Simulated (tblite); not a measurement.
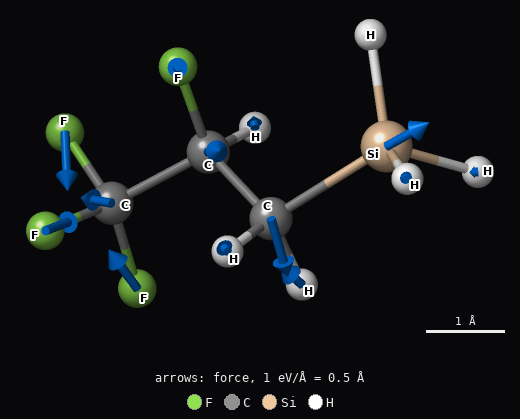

Starting geometry of C3H6F4Si with the computed forces as blue arrows. A ball-and-stick model, seen at a tilt.

These are results of GFN2-xTB geometry optimisation, gas phase (tblite), not measurements. 

What follows when this structure is relaxed?

Answer. It isn't relaxed: the largest force vector, on C atoms, is 1.84 eV/Å. The final displacements have little in common with the starting forces (cosine between the two patterns 0.13). An H atom moves most after the best rigid fit: 0.79 Å. By element the largest moves are H 0.79 Å, F 0.41 Å, C 0.11 Å, Si 0.08 Å. Near-neighbour distances that change, for instance: C–F 1.394 → 1.337 Å, C–Si 1.873 → 1.914 Å, C–H 1.126 → 1.089 Å, C–C 1.502 → 1.535 Å. Bond angles that change, for instance: C–C–F 106.1° → 112.6°, C–C–H 114.7° → 108.5°, Si–C–H 105.9° → 111.0°. Among other motions, groups turn about C–Si by about 40°. Over 114 geometry steps the energy falls by 34.6 kJ/mol.

Time and hardware: the GFN2-xTB geometry optimisation behind this (14 atoms in its input) took 1.1 s on one thread of Arm Neoverse N1, with a peak memory of 0.18 GiB. The host was shared, so the time is rough.
